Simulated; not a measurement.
**Geometry relaxation of C2H3ClSi**

System: C2H3ClSi, SMILES ClC1=C[SiH2]1.
Method: HF/6-31G*, RHF.

The geometry comes from this level: PBE0-D4/def2-TZVP. Figures and captions count atoms from 1; the log counts them from 0 in places.

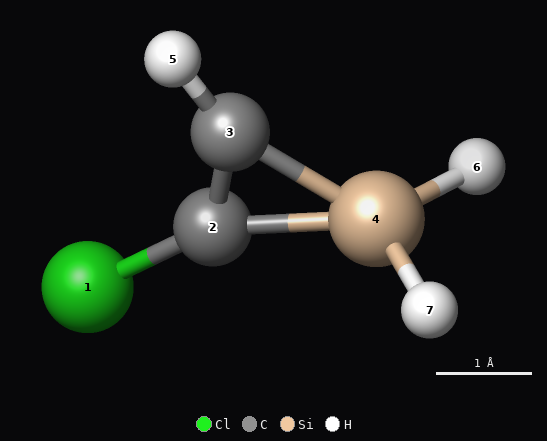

*The structure as given in the input (ball-and-stick view, seen at a tilt; atoms are numbered from 1 in the order of the input).*

Bond lengths as drawn: C–C 1.33 Å, C–Cl 1.70 Å, C–H 1.08 Å, C–Si 1.80 to 1.82 Å and H–Si 1.48 Å.

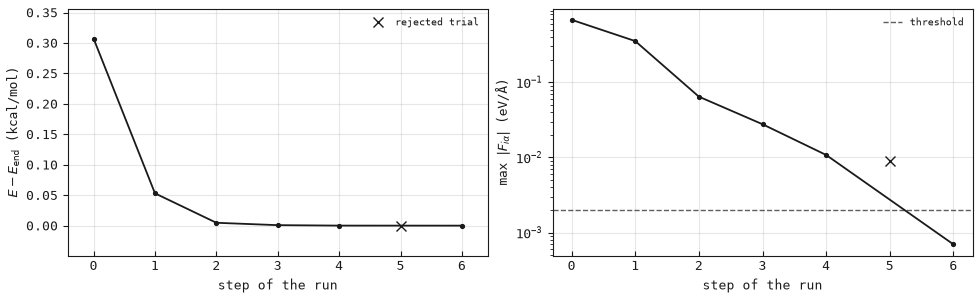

*Progress of the relaxation, step by step (the first geometry is step 0 here and step 1 in the log).*

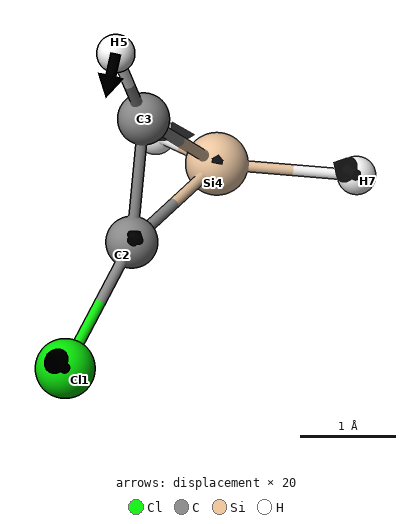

*The starting structure with the displacements as black arrows, magnified 20 times (ball-and-stick view, seen at a tilt). The two geometries are laid on each other by the best rigid fit.*

After 6 geometry steps the energy has fallen by 0.31 kcal/mol. Largest force component: 0.68 eV/Å at the start, 0.0007 eV/Å at the end. The line search rejected the trial step at point 5 (counted from 0) and went back. The largest moves after the best rigid fit, 0.024 Å, are those of Cl1 and H5. Largest moves by element: H 0.024 Å, Cl 0.024 Å, C 0.010 Å, Si 0.005 Å. Among the contacts that change: Cl1–C2 1.700 → 1.717 Å, Si4–H6 1.482 → 1.470 Å, C3–H5 1.082 → 1.073 Å, C2–C3 1.327 → 1.319 Å. (Atoms are counted from 1 in the order of the input.)

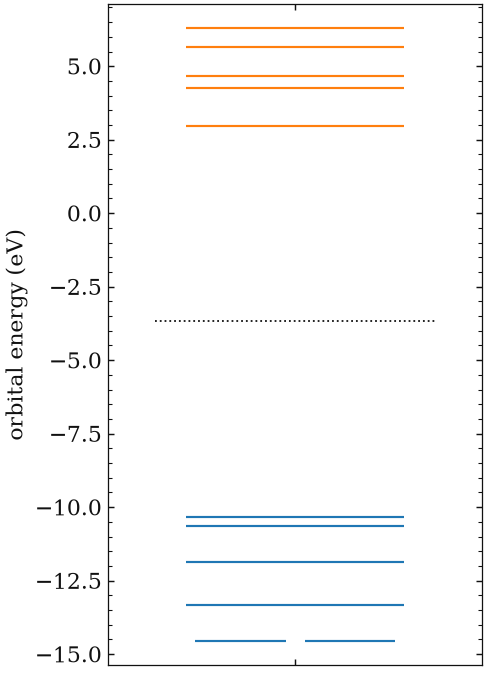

*Orbital energies near the frontier; the dotted line parts filled from empty levels, and levels within 0.02 eV of each other stand side by side.*

Highest filled −10.33 eV, lowest empty 2.97 eV, 13.30 eV apart.

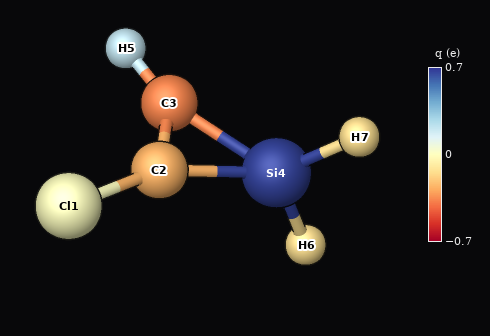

*Mulliken charges, as the colour of each atom (ball-and-stick view, seen at a tilt; atoms are numbered from 1 in the order of the input; Mulliken charges depend strongly on the basis).*

By element: Cl +0.01, C −0.36 to −0.26, Si +0.67 and H −0.13 to +0.22 e.

These pictures come from the run below.

## Input file
```yaml
crystal:
  periodic: [false, false, false]
  atoms:
    - {symbol: Cl, position_ang: [-1.169200, -2.293300, 0.411500]}
    - {symbol: C, position_ang: [-0.358000, -0.819900, 0.163200]}
    - {symbol: C, position_ang: [0.836800, -0.330000, 0.466700]}
    - {symbol: Si, position_ang: [-0.185900, 0.871600, -0.438900]}
    - {symbol: H, position_ang: [1.727500, -0.673800, 0.975600]}
    - {symbol: H, position_ang: [-0.837800, 2.011300, 0.248800]}
    - {symbol: H, position_ang: [0.047800, 1.166200, -1.872600]}
basis:
  gaussian:
    orbitals: "6-31G*"
hamiltonian:
  xc: hf
relax:
  f_tol: 0.002
output:
  orbitals: {seedname: orbitals}
```

Command:
```bash
dft run input.yaml --threads 1 --pin off --max-ram 3480MiB --events-out events.jsonl --progress --plain --runs-dir runs
```

## What the program printed
```
The last accepted step is kept in runs//last_step.txt (removed where the run ends without a failure and the disk answers)
Functional definition: HF
  name "HF"
  exchange = exact_x
  correlation = 0
791 factors; integrals over basis functions are off by at most 7.1e-4 eV
mean field evaluation 1: about -22469.3932 eV, gradient 2.1e1 eV
mean field evaluation 2: about -22469.4700 eV, gradient 2.1e1 eV
mean field evaluation 4: about -22471.0236 eV, gradient 3.3e0 eV
mean field evaluation 8: about -22471.0706 eV, gradient 6.2e-4 eV
mean field -22471.07057310 eV, -825.7966121227 hartree, gradient 1.6e-5 eV, S^2 0.000000; 0 other end points of the search recorded, 0 dependent functions left out
the calculation of the forces begins
reference -22471.07057310 eV, -825.7966121227 hartree; 23, 23 occupied and 51, 51 virtual orbitals, 791 factors
relax step   1: F+E_penalty+E_count = -22471.07057310 eV  Δ(F+E_penalty+E_count) = +0.000e0 eV  max|allowed force component| = 6.792e-1 eV/Å  Δτ_max = 0.0000 Å  (34 SCF iters, accepted)
these checks for a lower state are left out or cut short: starts, cluster_reference, orbital_swaps, neighbouring_geometries, increment
791 factors; integrals over basis functions are off by at most 7.0e-4 eV
mean field evaluation 16: about -22471.0816 eV, gradient 2.4e-5 eV
mean field -22471.08159584 eV, -825.7970172011 hartree, gradient 3.7e-5 eV, S^2 0.000000; 0 other end points of the search recorded, 0 dependent functions left out
the calculation of the forces begins
reference -22471.08159584 eV, -825.7970172011 hartree; 23, 23 occupied and 51, 51 virtual orbitals, 791 factors
relax step   2: F+E_penalty+E_count = -22471.08159584 eV  Δ(F+E_penalty+E_count) = -1.102e-2 eV  max|allowed force component| = 3.539e-1 eV/Å  Δτ_max = 0.0206 Å  (28 SCF iters, accepted)
these checks for a lower state are left out or cut short: starts, cluster_reference, orbital_swaps, neighbouring_geometries, increment
791 factors; integrals over basis functions are off by at most 6.9e-4 eV
mean field -22471.08369259 eV, -825.7970942552 hartree, gradient 2.2e-5 eV, S^2 0.000000; 0 other end points of the search recorded, 0 dependent functions left out
the calculation of the forces begins
reference -22471.08369259 eV, -825.7970942552 hartree; 23, 23 occupied and 51, 51 virtual orbitals, 791 factors
relax step   3: F+E_penalty+E_count = -22471.08369259 eV  Δ(F+E_penalty+E_count) = -2.097e-3 eV  max|allowed force component| = 6.445e-2 eV/Å  Δτ_max = 0.0089 Å  (29 SCF iters, accepted)
these checks for a lower state are left out or cut short: starts, cluster_reference, orbital_swaps, neighbouring_geometries, increment
791 factors; integrals over basis functions are off by at most 6.9e-4 eV
mean field -22471.08386226 eV, -825.7971004902 hartree, gradient 1.1e-5 eV, S^2 0.000000; 0 other end points of the search recorded, 0 dependent functions left out
the calculation of the forces begins
reference -22471.08386226 eV, -825.7971004902 hartree; 23, 23 occupied and 51, 51 virtual orbitals, 791 factors
relax step   4: F+E_penalty+E_count = -22471.08386226 eV  Δ(F+E_penalty+E_count) = -1.697e-4 eV  max|allowed force component| = 2.768e-2 eV/Å  Δτ_max = 0.0032 Å  (27 SCF iters, accepted)
these checks for a lower state are left out or cut short: starts, cluster_reference, orbital_swaps, neighbouring_geometries, increment
791 factors; integrals over basis functions are off by at most 6.9e-4 eV
mean field evaluation 32: about -22471.0839 eV, gradient 5.0e-5 eV
mean field -22471.08389430 eV, -825.7971016679 hartree, gradient 1.6e-5 eV, S^2 0.000000; 0 other end points of the search recorded, 0 dependent functions left out
the calculation of the forces begins
reference -22471.08389430 eV, -825.7971016679 hartree; 23, 23 occupied and 51, 51 virtual orbitals, 791 factors
relax step   5: F+E_penalty+E_count = -22471.08389430 eV  Δ(F+E_penalty+E_count) = -3.205e-5 eV  max|allowed force component| = 1.079e-2 eV/Å  Δτ_max = 0.0025 Å  (27 SCF iters, accepted)
these checks for a lower state are left out or cut short: starts, cluster_reference, orbital_swaps, neighbouring_geometries, increment
791 factors; integrals over basis functions are off by at most 6.9e-4 eV
mean field -22471.08389370 eV, -825.7971016459 hartree, gradient 7.9e-5 eV, S^2 0.000000; 0 other end points of the search recorded, 0 dependent functions left out
the calculation of the forces begins
reference -22471.08389370 eV, -825.7971016459 hartree; 23, 23 occupied and 51, 51 virtual orbitals, 791 factors
relax step   6: F+E_penalty+E_count = -22471.08389370 eV  Δ(F+E_penalty+E_count) = +6.006e-7 eV  max|allowed force component| = 8.952e-3 eV/Å  Δτ_max = 0.0010 Å  (22 SCF iters, rejected (line search))
these checks for a lower state are left out or cut short: starts, cluster_reference, orbital_swaps, neighbouring_geometries, increment
791 factors; integrals over basis functions are off by at most 6.9e-4 eV
mean field -22471.08389713 eV, -825.7971017719 hartree, gradient 5.7e-5 eV, S^2 0.000000; 0 other end points of the search recorded, 0 dependent functions left out
the calculation of the forces begins
reference -22471.08389713 eV, -825.7971017719 hartree; 23, 23 occupied and 51, 51 virtual orbitals, 791 factors
relax step   7: F+E_penalty+E_count = -22471.08389713 eV  Δ(F+E_penalty+E_count) = -2.830e-6 eV  max|allowed force component| = 6.965e-4 eV/Å  Δτ_max = 0.0005 Å  (22 SCF iters, accepted)
791 factors; integrals over basis functions are off by at most 6.9e-4 eV
mean field -22471.08389713 eV, -825.7971017719 hartree, gradient 5.7e-5 eV, S^2 0.000000; 1 other end points of the search recorded, 0 dependent functions left out
the calculation of the forces begins
reference -22471.08389713 eV, -825.7971017719 hartree; 23, 23 occupied and 51, 51 virtual orbitals, 791 factors
Total energy: -22471.08389713 eV, -825.7971017719 hartree
Atom 0 at    -1.154503    -2.307932     0.423466 Å, force     0.000250     0.000105     0.000063 eV/Å
Atom 1 at    -0.355365    -0.811005     0.160707 Å, force    -0.000327    -0.000697     0.000139 eV/Å
Atom 2 at     0.833699    -0.328780     0.464981 Å, force    -0.000315     0.000355    -0.000272 eV/Å
Atom 3 at    -0.181697     0.874233    -0.438186 Å, force     0.000331     0.000083     0.000107 eV/Å
Atom 4 at     1.707987    -0.687950     0.973056 Å, force     0.000040    -0.000123     0.000065 eV/Å
Atom 5 at    -0.830303     2.012702     0.229163 Å, force     0.000016     0.000134    -0.000062 eV/Å
Atom 6 at     0.041382     1.180831    -1.858886 Å, force     0.000006     0.000141    -0.000040 eV/Å
Dipole moment:     0.198166     0.329787    -0.048659 e Å
```

## Trajectory as extended XYZ (Å, eV, eV/Å), 7 frames, from step=1 to step=7
```
7
Properties=species:S:1:pos:R:3:forces:R:3 step=1 energy=-22471.07057
Cl   -1.1692   -2.2933    0.4115   -0.1621  -0.3904   0.0881
C    -0.3580   -0.8199    0.1632    0.6018   0.6792  -0.0203
C     0.8368   -0.3300    0.4667   -0.1763  -0.1682  -0.0055
Si   -0.1859    0.8716   -0.4389    0.0319  -0.0286   0.0244
H     1.7275   -0.6738    0.9756   -0.3150   0.0443  -0.1496
H    -0.8378    2.0113    0.2488    0.0995  -0.1534  -0.1832
H     0.0478    1.1662   -1.8726   -0.0797   0.0172   0.2462
7
Properties=species:S:1:pos:R:3:forces:R:3 step=2 energy=-22471.08160
Cl   -1.1625   -2.2992    0.4166   -0.0872  -0.2333   0.0565
C    -0.3536   -0.8173    0.1640    0.1574   0.3539  -0.0752
C     0.8362   -0.3321    0.4673   -0.0180   0.0036  -0.0090
Si   -0.1807    0.8718   -0.4368   -0.0081  -0.0645   0.0222
H     1.7169   -0.6821    0.9745   -0.0715  -0.0101  -0.0258
H    -0.8335    2.0115    0.2286    0.0227  -0.0335  -0.0062
H     0.0383    1.1794   -1.8599    0.0046  -0.0162   0.0374
7
Properties=species:S:1:pos:R:3:forces:R:3 step=3 energy=-22471.08369
Cl   -1.1592   -2.3063    0.4209    0.0061  -0.0300   0.0145
C    -0.3541   -0.8133    0.1622   -0.0234   0.0644  -0.0354
C     0.8342   -0.3293    0.4654    0.0132   0.0070   0.0027
Si   -0.1819    0.8730   -0.4378    0.0002  -0.0289   0.0116
H     1.7108   -0.6831    0.9723    0.0095  -0.0202   0.0120
H    -0.8299    2.0113    0.2292   -0.0072   0.0080   0.0078
H     0.0413    1.1798   -1.8578    0.0016  -0.0004  -0.0133
7
Properties=species:S:1:pos:R:3:forces:R:3 step=4 energy=-22471.08386
Cl   -1.1569   -2.3073    0.4222    0.0120   0.0048   0.0031
C    -0.3546   -0.8114    0.1612   -0.0277  -0.0045  -0.0098
C     0.8341   -0.3290    0.4653    0.0148   0.0091   0.0025
Si   -0.1815    0.8739   -0.4379   -0.0017  -0.0066   0.0019
H     1.7094   -0.6860    0.9729    0.0019  -0.0085   0.0042
H    -0.8305    2.0119    0.2293   -0.0013   0.0044   0.0029
H     0.0411    1.1801   -1.8585    0.0020   0.0013  -0.0048
7
Properties=species:S:1:pos:R:3:forces:R:3 step=5 energy=-22471.08389
Cl   -1.1548   -2.3080    0.4233    0.0028   0.0040  -0.0004
C    -0.3553   -0.8110    0.1607   -0.0083  -0.0108   0.0008
C     0.8337   -0.3289    0.4650    0.0034   0.0077  -0.0016
Si   -0.1819    0.8741   -0.4382    0.0040   0.0013   0.0011
H     1.7082   -0.6875    0.9730   -0.0004  -0.0026   0.0008
H    -0.8302    2.0126    0.2292   -0.0009   0.0004   0.0002
H     0.0415    1.1808   -1.8588   -0.0004   0.0000  -0.0009
7
Properties=species:S:1:pos:R:3:forces:R:3 step=6 energy=-22471.08389 accepted=F
Cl   -1.1545   -2.3078    0.4234    0.0024   0.0007   0.0007
C    -0.3551   -0.8110    0.1608   -0.0031   0.0033  -0.0026
C     0.8339   -0.3285    0.4649   -0.0010  -0.0090   0.0032
Si   -0.1818    0.8742   -0.4382    0.0006   0.0005   0.0000
H     1.7079   -0.6885    0.9732    0.0008   0.0043  -0.0014
H    -0.8305    2.0127    0.2291    0.0001   0.0002   0.0001
H     0.0412    1.1808   -1.8589    0.0002   0.0001  -0.0001
7
Properties=species:S:1:pos:R:3:forces:R:3 step=7 energy=-22471.08390
Cl   -1.1545   -2.3079    0.4235    0.0003   0.0001   0.0001
C    -0.3554   -0.8110    0.1607   -0.0003  -0.0007   0.0001
C     0.8337   -0.3288    0.4650   -0.0003   0.0004  -0.0003
Si   -0.1817    0.8742   -0.4382    0.0003   0.0001   0.0001
H     1.7080   -0.6879    0.9731    0.0000  -0.0001   0.0001
H    -0.8303    2.0127    0.2292    0.0000   0.0001  -0.0001
H     0.0414    1.1808   -1.8589    0.0000   0.0001   0.0000
```

## Results in brief

- outcome: converged
- total energy: −825.797102 hartree
- basis functions: 74
- largest force: 0.001 eV/Å
- SCF solution under orbital rotations: stable
- HOMO: −10.33 eV
- LUMO: 2.97 eV
- dipole moment: 1.86 D
- hardware: 1 thread of Arm Neoverse V2, 112 GiB of memory available, shared host
- wall time: 12 s
- peak memory: 0.13 GiB
